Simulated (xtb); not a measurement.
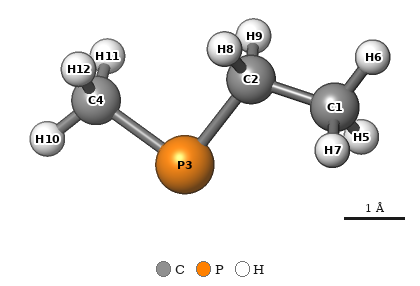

*The structure (ball-and-stick view, seen at a tilt; atoms are numbered from 1 in the order of the input).*

Bond lengths as drawn: C–C 1.52 Å, C–H 1.09 to 1.10 Å and C–P 1.86 to 1.88 Å.

Calculation of the molecule and its ions of C$_{3}$H$_{8}$P (charge −1)

C$_{3}$H$_{8}$P, charge −1, SMILES CC[P-]C, computed with GFN2-xTB (xtb 6.7.1).

The geometry comes from this level: GFN2-xTB.

**The input (coord)**
```
$coord angs
    -0.2410900     1.9832800     0.0073000  C
    -0.2237100     0.4907200     0.2813000  C
     0.6712200    -0.4588200    -1.0693900  P
     0.4085700    -2.1170000    -0.2664200  C
    -0.7410200     2.1791100    -0.9393900  H
    -0.7596700     2.5274500     0.8036500  H
     0.7784600     2.3560800    -0.0709900  H
     0.2718500     0.2946600     1.2428000  H
    -1.2534600     0.1141700     0.3598400  H
     0.8689000    -2.8683100    -0.9067600  H
    -0.6568200    -2.3435100    -0.1634300  H
     0.8767800    -2.1578400     0.7214900  H
$end
```

**File .CHRG**
```
-1
```

**File .UHF**
```
0
```

Launch command:
```bash
xtb coord --gfn 2 --vip -v -P 1 > out.txt 2> xtb.err
```

**Log**
```
* xtb version 6.7.1
$$$$$$$$$$$$$$$$$$$$$$$$$$$$$$$$$$$$$$$$$$$$$$$$$$$$$$$$$$$$$$$$$$$$$$$$
 CONSTRAINTS & SCANS: DEBUG SECTION
$$$$$$$$$$$$$$$$$$$$$$$$$$$$$$$$$$$$$$$$$$$$$$$$$$$$$$$$$$$$$$$$$$$$$$$$
   ID    Z sym.   atoms
    1    6 C      1, 2, 4
    2   15 P      3
    3    1 H      5-12
$$$$$$$$$$$$$$$$$$$$$$$$$$$$$$$$$$$$$$$$$$$$$$$$$$$$$$$$$$$$$$$$$$$$$$$$

           -------------------------------------------------
          |                Calculation Setup                |
           -------------------------------------------------

          program call               : xtb coord --gfn 2 --vip -v -P 1
          coordinate file            : coord
          xtbhome directory          : .
          path for xtb               : [file]
          xcontrol input file        : coord
          omp threads                :                     1

           -------------------------------------------------
          |                 G F N 2 - x T B                 |
           -------------------------------------------------

      * Hamiltonian:
        H0-scaling (s, p, d)           1.850000    2.230000    2.230000
        zeta-weighting                 0.500000
      * Dispersion:
        s8                             2.700000
        a1                             0.520000
        a2                             5.000000
        s9                             5.000000
      * Repulsion:
        kExp                           1.500000    1.000000
        rExp                           1.000000
      * Coulomb:
        alpha                          2.000000
        third order                    shell-resolved
        anisotropic                    true
        a3                             3.000000
        a5                             4.000000
        cn-shift                       1.200000
        cn-exp                         4.000000
        max-rad                        5.000000

          ...................................................
          :                      SETUP                      :
          :.................................................:
          :  # basis functions                  30          :
          :  # atomic orbitals                  29          :
          :  # shells                           17          :
          :  # electrons                        26          :
          :  max. iterations                   250          :
          :  Hamiltonian                  GFN2-xTB          :
          :  restarted?                      false          :
          :  GBSA solvation                  false          :
          :  PC potential                    false          :
          :  electronic temp.          300.0000000     K    :
          :  accuracy                    1.0000000          :
          :  -> integral cutoff          0.2500000E+02      :
          :  -> integral neglect         0.1000000E-07      :
          :  -> SCF convergence          0.1000000E-05 Eh   :
          :  -> wf. convergence          0.1000000E-03 e    :
          :  Broyden damping             0.4000000          :
          :  net charge                         -1          :
          :  unpaired electrons                  0          :
          ...................................................

 iter      E             dE          RMSdq      gap      omega  full diag
   1    -13.1858982 -0.131859E+02  0.574E+00    4.57       0.0  T
   2    -13.3311648 -0.145267E+00  0.386E+00    3.86       1.0  T
   3    -13.3335511 -0.238633E-02  0.238E+00    3.85       1.0  T
   4    -13.3339067 -0.355564E-03  0.476E-01    3.73       1.0  T
   5    -13.3341331 -0.226479E-03  0.170E-01    3.73       1.0  T
   6    -13.3341422 -0.901870E-05  0.573E-02    3.73       1.0  T
   7    -13.3341444 -0.227976E-05  0.144E-02    3.73       2.0  T
   8    -13.3341446 -0.214960E-06  0.523E-03    3.73       5.5  T
   9    -13.3341447 -0.798435E-08  0.140E-03    3.73      20.6  T
  10    -13.3341447 -0.488548E-09  0.291E-04    3.73      99.2  T
  11    -13.3341447 -0.634302E-10  0.916E-05    3.73     315.2  T

   *** convergence criteria satisfied after 11 iterations ***

         #    Occupation            Energy/Eh            Energy/eV
      -------------------------------------------------------------
         1        2.0000           -0.4443527             -12.0915
       ...           ...                  ...                  ...
         7        2.0000           -0.3035611              -8.2603
         8        2.0000           -0.2999150              -8.1611
         9        2.0000           -0.2882889              -7.8447
        10        2.0000           -0.2730248              -7.4294
        11        2.0000           -0.2245862              -6.1113
        12        2.0000           -0.1867613              -5.0820
        13        2.0000           -0.0975832              -2.6554 (HOMO)
        14                          0.0394544               1.0736 (LUMO)
        15                          0.0962644               2.6195
        16                          0.2244237               6.1069
        17                          0.2494889               6.7889
        18                          0.2625946               7.1456
       ...                                ...                  ...
        29                          0.8533033              23.2196
      -------------------------------------------------------------
                  HL-Gap            0.1370376 Eh            3.7290 eV
             Fermi-level           -0.0290644 Eh           -0.7909 eV

 SCC (total)                   0 d,  0 h,  0 min,  0.005 sec
 SCC setup                      ...        0 min,  0.000 sec (  1.441%)
 Dispersion                     ...        0 min,  0.000 sec (  1.167%)
 classical contributions        ...        0 min,  0.000 sec (  0.222%)
 integral evaluation            ...        0 min,  0.001 sec ( 13.375%)
 iterations                     ...        0 min,  0.003 sec ( 56.685%)
 molecular gradient             ...        0 min,  0.001 sec ( 25.527%)
 printout                       ...        0 min,  0.000 sec (  1.275%)

         :::::::::::::::::::::::::::::::::::::::::::::::::::::
         ::                     SUMMARY                     ::
         :::::::::::::::::::::::::::::::::::::::::::::::::::::
         :: total energy             -13.170918685732 Eh    ::
         :: gradient norm              0.000208796894 Eh/a0 ::
         :: HOMO-LUMO gap              3.728982848503 eV    ::
         ::.................................................::
         :: HOMO orbital eigv.        -2.655373964269 eV    ::
         :: LUMO orbital eigv.         1.073608884234 eV    ::
         ::.................................................::
         :: SCC energy               -13.334143426104 Eh    ::
         :: -> isotropic ES            0.116764835532 Eh    ::
         :: -> anisotropic ES          0.012146750168 Eh    ::
         :: -> anisotropic XC          0.010191624601 Eh    ::
         :: -> dispersion             -0.007268839302 Eh    ::
         :: repulsion energy           0.163224740372 Eh    ::
         :: add. restraining           0.000000000000 Eh    ::
         :: total charge              -1.000000000000 e     ::
         ::.................................................::
         :: atomisation energy         2.922773782869 Eh    ::
         :::::::::::::::::::::::::::::::::::::::::::::::::::::

           -------------------------------------------------
          |        vertical delta SCC IP calculation        |
           -------------------------------------------------

 iter      E             dE          RMSdq      gap      omega  full diag
   1    -13.1172018 -0.131172E+02  0.527E+00    3.73       0.0  T
   2    -13.1268916 -0.968981E-02  0.327E+00    3.78       1.0  T
   3    -13.1276577 -0.766141E-03  0.125E+00    4.26       1.0  T
   4    -13.1298994 -0.224171E-02  0.628E-01    4.20       1.0  T
   5    -13.1304007 -0.501304E-03  0.125E-01    4.09       1.0  T
   6    -13.1304379 -0.371400E-04  0.398E-02    4.10       1.0  T
   7    -13.1304408 -0.290359E-05  0.205E-02    4.10       1.4  T
   8    -13.1304412 -0.395563E-06  0.847E-03    4.10       3.4  T
   9    -13.1304411  0.283396E-07  0.487E-03    4.10       5.9  T
  10    -13.1304412 -0.662689E-07  0.120E-03    4.10      24.1  T
  11    -13.1304412 -0.380029E-08  0.389E-05    4.10     742.2  T
  12    -13.1304412 -0.276579E-11  0.195E-05    4.10    1477.0  T
     SCC iter.                  ...        0 min,  0.003 sec
     gradient                   ...        0 min,  0.001 sec
------------------------------------------------------------------------
empirical IP shift (eV):    4.8455
delta SCC IP (eV):    0.6975
------------------------------------------------------------------------
           -------------------------------------------------
          |                Property Printout                |
           -------------------------------------------------

    * Orbital Energies and Occupations

         #    Occupation            Energy/Eh            Energy/eV
      -------------------------------------------------------------
         1        2.0000           -0.6503619             -17.6972
         2        2.0000           -0.6058806             -16.4868
         3        2.0000           -0.5776939             -15.7199
         4        2.0000           -0.5588760             -15.2078
         5        2.0000           -0.5045087             -13.7284
         6        2.0000           -0.4901908             -13.3388
         7        2.0000           -0.4843281             -13.1792
         8        2.0000           -0.4808727             -13.0852
         9        2.0000           -0.4595346             -12.5046
        10        2.0000           -0.4402996             -11.9812
        11        2.0000           -0.4239172             -11.5354
        12        2.0000           -0.3967567             -10.7963
        13        1.0000           -0.3155595              -8.5868 (HOMO)
        14                         -0.1648468              -4.4857 (LUMO)
        15                         -0.1062834              -2.8921
        16                          0.0338509               0.9211
        17                          0.0659221               1.7938
        18                          0.0730048               1.9866
        19                          0.1342971               3.6544
        20                          0.1565985               4.2613
        21                          0.1715094               4.6670
        22                          0.1744364               4.7467
        23                          0.1959338               5.3316
        24                          0.2115603               5.7568
       ...                                ...                  ...
        29                          0.6597030              17.9514
      -------------------------------------------------------------
                  HL-Gap            0.1507127 Eh            4.1011 eV
             Fermi-level           -0.2981807 Eh           -8.1139 eV

     #   Z          covCN         q      C6AA      α(0)
     1   6          3.809    -0.102    22.444     6.744
     2   6          3.746    -0.056    21.647     6.637
     3  15          1.911    -0.067   182.785    25.541
     4   6          3.697    -0.105    22.678     6.812
     5   1          0.925     0.039     2.465     2.455
     6   1          0.924     0.032     2.556     2.500
     7   1          0.925     0.039     2.464     2.455
     8   1          0.924     0.040     2.452     2.449
     9   1          0.924     0.040     2.453     2.449
    10   1          0.926     0.041     2.430     2.438
    11   1          0.925     0.050     2.325     2.385
    12   1          0.925     0.050     2.325     2.385

 Mol. C6AA /au·bohr⁶  :       1592.477244
 Mol. C8AA /au·bohr⁸  :      47778.412415
 Mol. α(0) /au        :         65.248416

Wiberg/Mayer (AO) data.
largest (>0.10) Wiberg bond orders for each atom

 ---------------------------------------------------------------------------
     #   Z sym  total        # sym  WBO       # sym  WBO       # sym  WBO
 ---------------------------------------------------------------------------
     1   6      3.997 --     2      1.027     5      0.987     7      0.987
                             6      0.984
     2   6      3.995 --     3      1.041     1      1.027     9      0.956
                             8      0.956
     3  15      2.278 --     4      1.073     2      1.041
     4   6      3.994 --     3      1.073    10      0.979    11      0.962
                            12      0.962
     5   1      0.998 --     1      0.987
     6   1      0.999 --     1      0.984
     7   1      0.998 --     1      0.987
     8   1      0.998 --     2      0.956
     9   1      0.998 --     2      0.956
    10   1      0.998 --     4      0.979
    11   1      0.997 --     4      0.962
    12   1      0.997 --     4      0.962
 ---------------------------------------------------------------------------

Topologies differ in total number of bonds
Writing topology from bond orders to xtbtopo.mol

molecular dipole:
                 x           y           z       tot (Debye)
 q only:       -0.124      -0.087       0.234
   full:       -0.309      -0.207       0.579       1.750
molecular quadrupole (traceless):
                xx          xy          yy          xz          yz          zz
 q only:       -0.576      -0.054       1.520       0.365      -0.301      -0.944
  q+dip:       -0.153       0.037       1.777       1.328      -0.310      -1.624
   full:       -0.327      -0.180       2.538       1.625      -0.096      -2.211

           -------------------------------------------------
          | TOTAL ENERGY              -12.967215243820 Eh   |
          | GRADIENT NORM               0.016144956567 Eh/α |
          | HOMO-LUMO GAP               4.101101761755 eV   |
           -------------------------------------------------

------------------------------------------------------------------------
 unit  open   action     filename
   10 false : read       coord
   10 false : read       .CHRG
   10 false : read       .UHF
   10 false : read       coord
   10 false : read       coord
   10 false : read       [file]
   10 false : written    charges
   10 false : written    wbo
   10 false : written    xtbtopo.mol
   10 false : written    xtbrestart

------------------------------------------------------------------------
------------------------------------------------------------------------
 total:
 *  cpu-time:     0 d,  0 h,  0 min,  0.017 sec
 * ratio c/w:     1.000 speedup
 SCF:
 *  cpu-time:     0 d,  0 h,  0 min,  0.010 sec
 * ratio c/w:     1.000 speedup
```

**Standard error**
```
normal termination of xtb
```

**Key numbers**

| quantity | value |
| --- | --- |
| outcome | converged |
| electrons treated | 26 |
| total energy | −13.170919 hartree |
| dispersion energy | −0.007269 hartree |
| basis functions | 30 |
| hardware | 1 thread of Arm Neoverse V1, 24 GiB of memory available, shared host |
| peak memory | 0.073 GiB |
